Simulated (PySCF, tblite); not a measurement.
# C₆H₁₅BS₂: geometry, infrared bands and NMR shifts

Aim: predict the infrared bands and NMR shifts of C₆H₁₅BS₂ (`CSCB(C)[C@H](C)SC`).

Programs: tblite 0.8.0 and PySCF 2.14.0, with density-fitted response routines of our own. Each step states its level of theory. These are calculated values for one molecule in the gas phase, unless marked as measured. Atoms are numbered from 0 throughout.

### 1 Starting geometry

24 atoms, charge 0, multiplicity 1; geometry from: force field or distance geometry start.

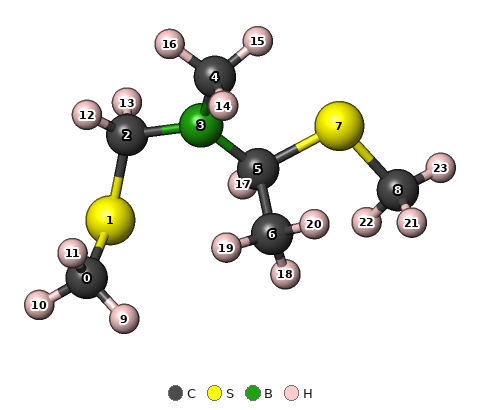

As it starts; carbon dark grey, sulfur yellow, boron green, hydrogen pink, atoms numbered.

### 2 Relaxing the molecule with GFN2-xTB

Job settings and geometry (Å):

```
{"job": {"kind": "relax", "xc": "GFN2-xTB", "basis": "xTB"}, "charge": 0, "multiplicity": 1}
C     -2.950000    -1.444500     0.481500
S     -2.070700    -1.086400    -1.046900
C     -1.650100     0.648700    -1.263400
B     -0.346000     1.085900    -0.474100
C     -0.225900     2.515900     0.213200
C      0.775100    -0.016100    -0.388600
C      0.710100    -0.769000     0.928600
S      2.462400     0.643500    -0.497900
C      3.554200    -0.793200    -0.190700
H     -2.378600    -2.072500     1.196800
H     -3.847800    -2.066400     0.199600
H     -3.359100    -0.559800     0.998400
H     -2.510500     1.329100    -1.069300
H     -1.375200     0.765300    -2.347800
H     -0.341500     2.463500     1.317800
H      0.725300     3.024600    -0.071800
H     -1.049100     3.194200    -0.128400
H      0.666000    -0.764600    -1.202900
H      1.014300    -1.810500     0.749900
H     -0.316400    -0.717500     1.315100
H      1.390400    -0.269700     1.649500
H      3.554500    -0.950700     0.896800
H      3.017100    -1.658100    -0.622100
H      4.539800    -0.671900    -0.635900
```

Command:

```console
$ OMP_NUM_THREADS=1 python probes_run.py task.json out
```

One launch serves the whole session: the jobs run in the order shown.

The program printed:

```text
step      E/eV     max force
  0    -766.32977    1.774
  1    -766.56172    0.888
  2    -766.66063    0.447
  3    -766.70154    0.525
  4    -766.74118    0.544
  5    -766.76120    0.394
  6    -766.77804    0.232
  7    -766.79139    0.349
  8    -766.80773    0.417
  9    -766.82319    0.304
 10    -766.83515    0.272
 11    -766.84451    0.278
 12    -766.85399    0.246
 13    -766.86386    0.256
 14    -766.87294    0.201
 15    -766.87994    0.165
 16    -766.88569    0.196
 17    -766.89180    0.194
 18    -766.89786    0.147
 19    -766.90259    0.135
 20    -766.90642    0.149
 21    -766.91040    0.210
 22    -766.91482    0.211
 23    -766.91914    0.147
 24    -766.92250    0.112
 25    -766.92490    0.123
 26    -766.92697    0.114
 27    -766.92892    0.101
 28    -766.93060    0.091
 29    -766.93202    0.068
 30    -766.93343    0.077
 31    -766.93517    0.103
 32    -766.93742    0.123
 33    -766.94003    0.118
 34    -766.94276    0.116
 35    -766.94563    0.114
 36    -766.94885    0.120
 37    -766.95246    0.146
 38    -766.95578    0.117
 39    -766.95815    0.096
 40    -766.95995    0.100
 41    -766.96209    0.112
 42    -766.96531    0.152
 43    -766.96971    0.203
 44    -766.97360    0.200
 45    -766.97567    0.188
 46    -766.97902    0.132
 47    -766.98087    0.110
 48    -766.98256    0.079
 49    -766.98399    0.091
 50    -766.98523    0.071
 51    -766.98620    0.058
 52    -766.98697    0.054
 53    -766.98760    0.061
 54    -766.98821    0.063
 55    -766.98879    0.060
 56    -766.98933    0.060
 57    -766.98992    0.061
 58    -766.99072    0.055
 59    -766.99164    0.061
 60    -766.99318    0.081
 61    -766.99550    0.092
 62    -766.99854    0.112
 63    -767.00194    0.113
 64    -767.00565    0.121
 65    -767.00909    0.145
 66    -767.00771    0.351
 67    -767.01502    0.162
 68    -767.01796    0.134
 69    -767.02441    0.136
 70    -767.02878    0.129
 71    -767.03341    0.161
 72    -767.02513    0.521
 73    -767.03886    0.155
 74    -767.04136    0.131
 75    -767.04650    0.153
 76    -767.04870    0.107
 77    -767.05061    0.110
 78    -767.05537    0.127
 79    -767.05897    0.193
 80    -767.06373    0.210
 81    -767.06841    0.143
 82    -767.07005    0.222
 83    -767.07405    0.111
 84    -767.07634    0.092
 85    -767.08020    0.108
 86    -767.08270    0.112
 87    -767.08583    0.102
 88    -767.08898    0.113
 89    -767.09170    0.178
 90    -767.09469    0.135
 91    -767.09700    0.095
 92    -767.09971    0.073
 93    -767.10100    0.081
 94    -767.10268    0.076
 95    -767.10413    0.084
 96    -767.10553    0.080
 97    -767.10723    0.083
 98    -767.10909    0.092
 99    -767.11046    0.058
100    -767.11134    0.063
101    -767.11222    0.076
102    -767.11351    0.095
103    -767.11563    0.103
104    -767.11753    0.097
105    -767.11887    0.090
106    -767.12017    0.100
107    -767.12172    0.098
108    -767.12321    0.094
109    -767.12451    0.084
110    -767.12564    0.097
111    -767.12714    0.119
112    -767.12916    0.100
113    -767.13150    0.095
114    -767.13305    0.079
115    -767.13427    0.085
116    -767.13567    0.088
117    -767.13755    0.110
118    -767.13874    0.092
119    -767.14013    0.059
120    -767.14094    0.055
121    -767.14188    0.051
122    -767.14280    0.052
123    -767.14362    0.060
124    -767.14432    0.075
125    -767.14515    0.086
126    -767.14626    0.084
127    -767.14768    0.084
128    -767.14941    0.099
129    -767.15163    0.159
130    -767.15294    0.208
131    -767.15762    0.188
132    -767.16271    0.172
133    -767.16948    0.148
134    -767.17167    0.154
135    -767.17545    0.134
136    -767.18118    0.147
137    -767.18620    0.127
138    -767.19356    0.138
139    -767.19830    0.149
140    -767.20268    0.144
141    -767.20680    0.159
142    -767.20990    0.127
143    -767.21268    0.190
144    -767.21504    0.096
145    -767.21715    0.078
146    -767.21832    0.092
147    -767.22021    0.080
148    -767.22143    0.081
149    -767.22249    0.104
150    -767.22347    0.074
151    -767.22454    0.079
152    -767.22554    0.092
153    -767.22677    0.086
154    -767.22856    0.085
155    -767.23094    0.099
156    -767.23344    0.094
157    -767.23553    0.083
158    -767.23710    0.077
159    -767.23861    0.091
160    -767.24023    0.097
161    -767.24193    0.081
162    -767.24308    0.079
163    -767.24415    0.067
164    -767.24521    0.073
165    -767.24627    0.056
166    -767.24719    0.058
167    -767.24812    0.062
168    -767.24928    0.086
169    -767.25102    0.126
170    -767.25296    0.122
171    -767.25522    0.105
172    -767.25695    0.111
173    -767.25980    0.120
174    -767.26292    0.142
175    -767.26772    0.181
176    -767.26818    0.390
177    -767.27499    0.147
178    -767.27803    0.133
179    -767.28318    0.118
180    -767.28611    0.185
181    -767.28836    0.103
182    -767.28931    0.087
183    -767.29014    0.091
184    -767.29100    0.060
185    -767.29227    0.066
186    -767.29297    0.059
187    -767.29378    0.042
188    -767.29429    0.081
189    -767.29470    0.045
190    -767.29502    0.043
191    -767.29529    0.045
192    -767.29553    0.042
193    -767.29583    0.040
194    -767.29616    0.030
195    -767.29647    0.032
196    -767.29674    0.038
197    -767.29697    0.042
198    -767.29716    0.025
199    -767.29735    0.033
200    -767.29755    0.028
201    -767.29777    0.025
202    -767.29794    0.023
203    -767.29809    0.022
204    -767.29825    0.023
205    -767.29844    0.025
206    -767.29864    0.026
207    -767.29880    0.024
208    -767.29895    0.022
209    -767.29911    0.024
210    -767.29929    0.026
211    -767.29947    0.030
212    -767.29963    0.033
213    -767.29977    0.028
214    -767.29989    0.020
215    -767.30001    0.022
216    -767.30010    0.023
217    -767.30018    0.025
218    -767.30028    0.028
219    -767.30042    0.028
220    -767.30062    0.041
221    -767.30089    0.044
222    -767.30124    0.041
223    -767.30168    0.052
224    -767.30224    0.052
225    -767.30293    0.065
226    -767.30365    0.070
227    -767.30422    0.048
228    -767.30456    0.032
229    -767.30466    0.042
230    -767.30484    0.023
231    -767.30493    0.025
232    -767.30503    0.024
233    -767.30509    0.018
234    -767.30515    0.013
235    -767.30520    0.012
236    -767.30524    0.010
237    -767.30526    0.010
```

It took 2.2 s on 1 thread of Arm Neoverse V2, shared host; peak memory 0.19 GiB.

Relaxation path: (not every step is listed)

| step | energy from step 0 (eV) | largest force (eV/Å) |
| --- | --- | --- |
| 0 | 0.0000 | 1.7739 |
| 1 | -0.2319 | 0.8880 |
| 2 | -0.3309 | 0.4473 |
| 3 | -0.3718 | 0.5253 |
| 4 | -0.4114 | 0.5442 |
| 5 | -0.4314 | 0.3940 |
| 6 | -0.4483 | 0.2320 |
| 7 | -0.4616 | 0.3486 |
| 8 | -0.4780 | 0.4170 |
| 30 | -0.6037 | 0.0775 |
| 52 | -0.6572 | 0.0541 |
| 74 | -0.7116 | 0.1312 |
| 96 | -0.7758 | 0.0805 |
| 118 | -0.8090 | 0.0924 |
| 140 | -0.8729 | 0.1445 |
| 162 | -0.9133 | 0.0786 |
| 184 | -0.9612 | 0.0605 |
| 206 | -0.9689 | 0.0262 |
| 228 | -0.9748 | 0.0324 |
| 232 | -0.9753 | 0.0237 |
| 233 | -0.9753 | 0.0184 |
| 234 | -0.9754 | 0.0131 |
| 235 | -0.9754 | 0.0117 |
| 236 | -0.9755 | 0.0102 |
| 237 | -0.9755 | 0.0098 |

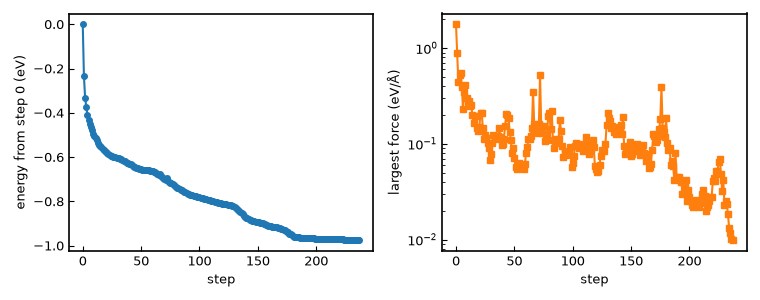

Energy and force, step by step.

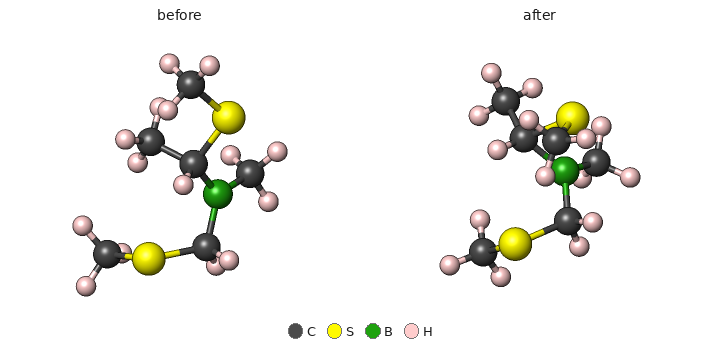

The geometry before (left) and after (right).

Distances of close pairs at the start and the end, largest changes first:

| bond | before (Å) | after (Å) | change (Å) |
| --- | --- | --- | --- |
| B3–S7 | 2.843 | 2.092 | -0.751 |
| C5–S7 | 1.815 | 1.864 | +0.049 |
| C0–H10 | 1.128 | 1.085 | -0.043 |
| S1–C2 | 1.798 | 1.837 | +0.039 |
| C2–H13 | 1.125 | 1.092 | -0.033 |
| C4–H16 | 1.120 | 1.088 | -0.032 |
| C4–H15 | 1.116 | 1.088 | -0.028 |
| C0–H9 | 1.110 | 1.086 | -0.024 |

The end geometry stands in the next job.

### 3 Vibrational analysis with GFN2-xTB

Job settings and geometry (Å):

```
{"job": {"kind": "ir", "xc": "GFN2-xTB", "basis": "xTB"}, "charge": 0, "multiplicity": 1}
C     -2.584883    -1.347333    -0.259035
S     -1.356576    -1.299945    -1.587893
C     -0.816272     0.446476    -1.404213
B     -0.003633     0.800909    -0.064156
C     -0.236334     2.267942     0.522751
C      0.670445    -0.319178     0.801835
C      0.941445    -0.231724     2.284572
S      2.045439     0.410769    -0.222951
C      2.243410    -0.874334    -1.496969
H     -2.103106    -1.094158     0.681123
H     -2.984432    -2.355449    -0.224860
H     -3.377361    -0.637684    -0.483089
H     -1.727094     1.042578    -1.486838
H     -0.239053     0.643128    -2.309494
H     -1.183727     2.316135     1.059120
H      0.539301     2.579957     1.218556
H     -0.283873     3.017707    -0.264799
H      0.565724    -1.356059     0.485700
H      1.812535    -0.823566     2.564172
H      0.078660    -0.616211     2.826804
H      1.109254     0.796639     2.592714
H      2.756647    -1.722678    -1.054084
H      1.273467    -1.174054    -1.879860
H      2.848280    -0.450103    -2.291550
```

The program printed:

```text
mode    cm-1     km/mol
  1      52.7      2.99
  2      78.5      3.11
  3     102.7      1.07
  4     111.1      2.78
  5     127.9      0.45
  6     136.6      0.01
  7     151.1      2.13
  8     159.5      0.66
  9     170.2      0.73
 10     197.6     12.72
 11     216.9      1.71
 12     230.8      0.88
 13     272.2      6.35
 14     289.2     18.32
 15     316.6      4.21
 16     365.8     17.25
 17     453.2      4.71
 18     599.1      2.00
 19     654.0      1.68
 20     722.3      4.45
 21     726.2      9.93
 22     747.0      0.62
 23     749.4     24.02
 24     866.5      1.07
 25     882.8     79.76
 26     938.2     11.13
 27     945.9      3.92
 28     952.0      8.35
 29     953.4     13.16
 30     976.9     29.10
 31    1012.7     14.03
 32    1067.1     47.65
 33    1089.0     12.67
 34    1094.1     47.42
 35    1104.7     23.51
 36    1191.3     11.98
 37    1228.4     19.36
 38    1310.2     13.95
 39    1316.5      9.37
 40    1319.7      5.45
 41    1402.3      8.72
 42    1409.9      6.76
 43    1435.8      7.78
 44    1447.5      2.01
 45    1449.6      1.75
 46    1454.4      2.11
 47    1459.2      8.32
 48    1485.6      5.60
 49    1491.7      0.66
 50    1506.6      1.41
 51    1516.1      0.65
 52    2956.5     21.39
 53    2977.6     12.01
 54    2982.0     18.52
 55    3004.1     13.37
 56    3006.1     56.67
 57    3014.8     13.84
 58    3018.1     24.59
 59    3021.8     51.74
 60    3026.9      6.57
 61    3033.8     18.92
 62    3036.7      6.33
 63    3047.8      3.58
 64    3051.3     21.51
 65    3060.3      8.32
 66    3061.1      1.93
```

It took 1.1 s on 1 thread of Arm Neoverse V2, shared host; peak memory 0.19 GiB.

Which atoms move in the most intense modes:

```csv
cm⁻¹,km/mol,atoms
749,24.0,"C0 29 %, S1 26 %, C2 18 %"
883,79.8,"H14 35 %, C4 16 %, H16 12 %, B3 11 %"
977,29.1,"H17 29 %, H18 15 %, H20 14 %, B3 11 %"
1067,47.6,"B3 26 %, C6 15 %, C5 14 %, H18 11 %"
1094,47.4,"H12 31 %, H13 22 %, B3 21 %"
3006,56.7,"H14 43 %, H18 39 %"
3018,24.6,"H19 82 %, H18 11 %"
3022,51.7,"H16 55 %, H15 33 %"
```

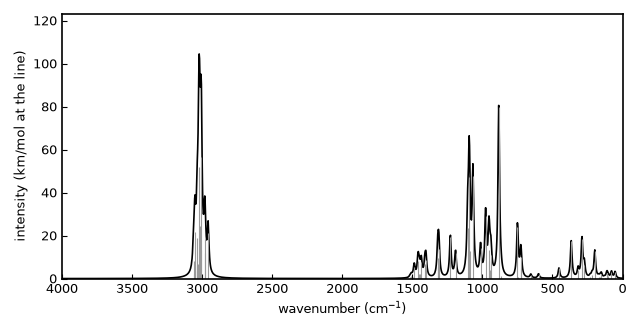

The infrared spectrum from these modes, unscaled. Lines are broadened to a width of 14 cm⁻¹ (Lorentzian).

[end of part 1 of 2]
